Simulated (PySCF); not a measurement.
# C3H11AsSi: spin–spin coupling calculation

System: C3H11AsSi, SMILES CC[SiH2][AsH]C.
Method: BLYP/def2-SVP indirect spin-spin coupling, non-relativistic, IEF-PCM dimethylsulfoxide (PySCF 2.14.0).

The geometry comes from this level: GFN2-xTB. It belongs to a series of runs on one base structure; here: solvent dimethylsulfoxide; BLYP/def2-SVP. Figures and captions count atoms from 1; the log counts them from 0 in places.

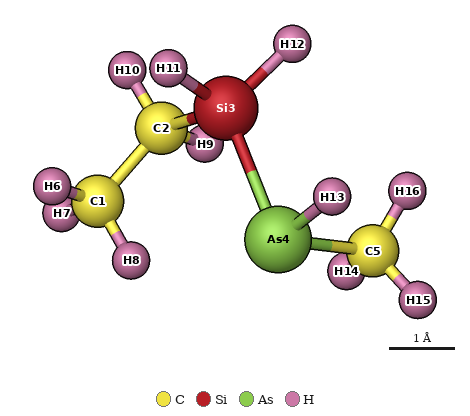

The structure as given in the input (ball-and-stick view, seen at a tilt; atoms are numbered from 1 in the order of the input). Bond lengths as drawn: As–C 1.98 Å, As–H 1.51 Å, As–Si 2.33 Å, C–C 1.52 Å, C–H 1.09 Å, C–Si 1.91 Å and H–Si 1.47 to 1.48 Å.

**Input**
```
{"job": {"kind": "j", "xc": "BLYP", "basis": "def2-SVP", "solvent": "dimethylsulfoxide"}, "charge": 0, "multiplicity": 1}
C     -1.914877    -1.001967    -0.461595
C     -1.424177     0.430858    -0.614930
Si    -0.309238     0.951574     0.846309
As     1.285988    -0.715523     1.187234
C      2.459420    -0.234838    -0.330907
H     -2.498356    -1.110125     0.451493
H     -2.539719    -1.301306    -1.302384
H     -1.067708    -1.691759    -0.406674
H     -0.874911     0.522683    -1.554258
H     -2.279653     1.101520    -0.691004
H     -1.163586     1.120800     2.033640
H      0.238708     2.284579     0.527866
H      2.026103     0.123439     2.193929
H      2.013061    -0.594947    -1.258470
H      3.431386    -0.716448    -0.221266
H      2.609960     0.840403    -0.410393
```

The first line tells a small driver script what to run in PySCF; the rest is the geometry in Å.

Run as:
```bash
OMP_NUM_THREADS=1 python <driver script> task.json out
```

**What the program printed**
```
coarse grid: 56480 points
cycle   1  E = -2645.6932238293  dE = -7.033e-01  |g| = 6.349e-01  |ddm| = 3.856e+00
cycle   2  E = -2645.5224614240  dE =  1.708e-01  |g| = 9.922e-01  |ddm| = 1.669e+00
cycle   3  E = -2645.7943772038  dE = -2.719e-01  |g| = 9.386e-02  |ddm| = 1.110e+00
cycle   4  E = -2645.7969144175  dE = -2.537e-03  |g| = 2.229e-02  |ddm| = 1.490e-01
cycle   5  E = -2645.7970144294  dE = -1.000e-04  |g| = 1.223e-02  |ddm| = 3.142e-02
cycle   6  E = -2645.7970526319  dE = -3.820e-05  |g| = 1.554e-03  |ddm| = 1.142e-02
cycle   7  E = -2645.7970531483  dE = -5.164e-07  |g| = 6.870e-04  |ddm| = 2.256e-03
final grid: 117720 points
cycle   8  E = -2645.7970853868  dE = -7.951e-08  |g| = 1.048e-03  |ddm| = 4.258e-03
cycle   9  E = -2645.7970847689  dE =  6.180e-07  |g| = 1.836e-03  |ddm| = 2.854e-03
cycle  10  E = -2645.7970856857  dE = -9.169e-07  |g| = 7.653e-05  |ddm| = 1.807e-03
cycle  11  E = -2645.7970856874  dE = -1.635e-09  |g| = 1.284e-05  |ddm| = 9.328e-05
cycle  12  E = -2645.7970856874  dE = -4.047e-11  |g| = 4.527e-06  |ddm| = 2.086e-05
```

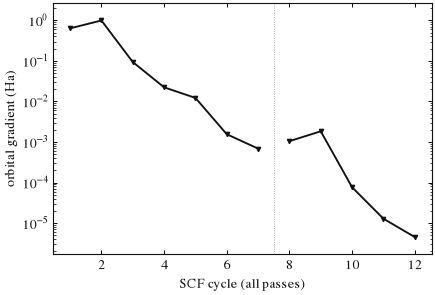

Convergence of the self-consistent field: orbital gradient against the SCF cycle. The dotted line marks the change from a coarse to the final integration grid. The first 7 cycles use a coarse grid, the final grid takes over at cycle 8, and the field converges after 12 cycles in all.

```
converged SCF energy = -2645.7970856874

Indirect spin-spin couplings (Hz)
  i      j    bonds     total        FC       PSO       DSO        SD
  0 C    1 C    1     74.025    73.890    -0.066     0.200         -
  0 C    2 Si   2      1.760     1.572     0.142    -0.022     0.068
  0 C    5 H    1    166.495   164.824     0.930     0.742         -
  0 C    6 H    1    174.574   172.966     0.923     0.685         -
  0 C    7 H    1    166.519   164.790     0.916     0.813         -
  0 C    8 H    2     -5.773    -5.913     0.246    -0.106         -
  0 C    9 H    2     -5.455    -5.580     0.267    -0.142         -
  0 C   10 H    3      0.751     0.725     0.037    -0.012         -
  0 C   11 H    3      6.844     7.084     0.119    -0.359         -
  0 C   12 H    4      2.103     2.521     0.111    -0.528         -
  1 C    2 Si   1    -57.556   -57.685     1.559    -0.120    -1.310
  1 C    4 C    3      0.135     0.132    -0.005     0.008         -
  1 C    5 H    2     -4.235    -4.409     0.265    -0.090         -
  1 C    6 H    2     -4.444    -4.577     0.295    -0.162         -
  1 C    7 H    2     -4.411    -4.647     0.267    -0.030         -
  1 C    8 H    1    163.894   161.820     1.133     0.941         -
  1 C    9 H    1    167.656   165.631     1.121     0.903         -
  1 C   10 H    2      2.820     2.917    -0.012    -0.085         -
  1 C   11 H    2      6.133     6.239    -0.038    -0.069         -
  1 C   12 H    3      6.090     6.518     0.087    -0.515         -
  1 C   13 H    4      0.217     0.101    -0.092     0.209         -
  1 C   14 H    4     -0.377    -0.252     0.128    -0.254         -
  2 Si   4 C    2      3.040     2.837     0.153     0.003     0.047
  2 Si   5 H    3     -2.447    -2.393     0.015    -0.096     0.027
  2 Si   6 H    3    -14.462   -14.412    -0.221     0.230    -0.059
  2 Si   7 H    3     -3.086    -3.012    -0.002    -0.103     0.031
  2 Si   8 H    2      2.909     2.926     0.142    -0.008    -0.152
  2 Si   9 H    2      2.415     2.337     0.180     0.022    -0.124
  2 Si  10 H    1   -168.661  -168.729     0.636    -0.412    -0.156
  2 Si  11 H    1   -166.722  -166.842     0.678    -0.408    -0.151
  2 Si  12 H    2      5.633     5.491     0.198     0.007    -0.062
  2 Si  13 H    3     -0.343    -0.430     0.029     0.009     0.049
  2 Si  14 H    3     -9.881   -10.056    -0.163     0.337     0.000
  2 Si  15 H    3     -4.427    -4.380     0.040    -0.145     0.058
  4 C    8 H    4      0.310     0.173    -0.088     0.224         -
  4 C   10 H    3      7.605     7.994     0.086    -0.475         -
  4 C   11 H    3      4.993     4.902    -0.019     0.110         -
  4 C   12 H    2     -3.374    -3.463     0.229    -0.139         -
  4 C   13 H    1    175.576   173.658     0.927     0.991         -
  4 C   14 H    1    182.289   180.407     0.926     0.956         -
  4 C   15 H    1    179.222   177.354     0.881     0.987         -
  5 H    6 H    2    -10.259    -9.964     2.135    -2.430         -
  5 H    7 H    2    -10.050   -10.075     2.015    -1.990         -
  5 H    8 H    3     11.098    11.741     1.953    -2.596         -
  5 H    9 H    3      2.471     2.328     0.468    -0.324         -
  5 H   10 H    4      0.673     0.052    -0.481     1.102         -
  5 H   11 H    4     -0.768     0.139     0.522    -1.428         -
  5 H   12 H    5     -1.291    -0.025     0.346    -1.612         -
  5 H   13 H    6     -0.214     0.006     0.350    -0.569         -
  5 H   14 H    6     -0.639    -0.005     0.543    -1.176         -
  5 H   15 H    6     -0.518     0.028     0.501    -1.047         -
  6 H    7 H    2    -10.261   -10.121     2.056    -2.196         -
  6 H    8 H    3      3.332     3.209     0.390    -0.267         -
  6 H    9 H    3      2.778     2.725     0.451    -0.398         -
  6 H   10 H    4     -0.712    -0.385     0.753    -1.079         -
  6 H   11 H    4      1.799     2.379     0.744    -1.324         -
  6 H   12 H    5     -1.318    -0.060     0.659    -1.917         -
  6 H   14 H    6     -0.377    -0.006     0.500    -0.871         -
  6 H   15 H    6     -0.295    -0.005     0.461    -0.751         -
  7 H    8 H    3      2.462     2.112     0.389    -0.039         -
  7 H    9 H    3     10.643    11.235     1.938    -2.530         -
  7 H   10 H    4     -0.369    -0.105     0.320    -0.584         -
  7 H   11 H    4     -0.806     0.096     0.473    -1.375         -
  7 H   12 H    5     -2.284     0.188     0.372    -2.844         -
  7 H   13 H    6      0.686     0.043    -0.850     1.493         -
  7 H   14 H    6     -0.379     0.009     0.157    -0.546         -
  7 H   15 H    6     -0.345    -0.001     0.195    -0.539         -
  8 H    9 H    2    -11.523   -11.686     1.968    -1.805         -
  8 H   10 H    3      5.500     6.665     0.918    -2.084         -
  8 H   11 H    3      1.411     1.230     0.002     0.178         -
  8 H   12 H    4     -1.625    -0.224     0.468    -1.869         -
  8 H   13 H    5      1.055     0.183    -1.017     1.889         -
  8 H   15 H    5      0.423     0.019    -0.370     0.774         -
  9 H   10 H    3      1.945     1.806     0.043     0.096         -
  9 H   11 H    3      0.158     0.200     0.153    -0.195         -
  9 H   12 H    4     -1.019     0.097     0.578    -1.694         -
  9 H   14 H    5     -0.571    -0.007     0.692    -1.257         -
  9 H   15 H    5     -0.187     0.068     0.361    -0.616         -
 10 H   11 H    2      2.976     3.912     0.389    -1.325         -
 10 H   12 H    3      0.533     0.451    -0.008     0.091         -
 10 H   13 H    4     -1.492    -0.305     0.460    -1.647         -
 10 H   14 H    4      1.640     2.857     0.615    -1.832         -
 10 H   15 H    4     -0.870     0.116     0.278    -1.265         -
 11 H   12 H    3      2.610     2.211    -0.091     0.490         -
 11 H   14 H    4     -0.559    -0.186     0.559    -0.932         -
 11 H   15 H    4      1.164     0.149    -0.735     1.750         -
 12 H   13 H    3      9.037    11.180     1.235    -3.378         -
 12 H   14 H    3      1.793     1.706     0.266    -0.180         -
 12 H   15 H    3      3.903     3.215    -0.055     0.743         -
 13 H   14 H    2    -10.489   -10.920     2.182    -1.751         -
 13 H   15 H    2     -9.504    -9.946     2.171    -1.728         -
 14 H   15 H    2     -9.441    -9.811     2.219    -1.848         -
```

**Key numbers**

```tsv
quantity	value
outcome	converged
total energy	−2645.797086 hartree
HOMO	−5.60 eV
LUMO	−0.10 eV
dipole moment	1.40 D
hardware	1 CPU thread, shared host
wall time	20 s
peak memory	0.73 GiB
```

**Remarks**

Settings chosen away from the usual ones: solvent dimethylsulfoxide; BLYP/def2-SVP. Spin–orbit coupling is left out, which matters for the heavy atoms.

Hardware: one thread of Arm Neoverse V1. The machine was shared with other jobs.
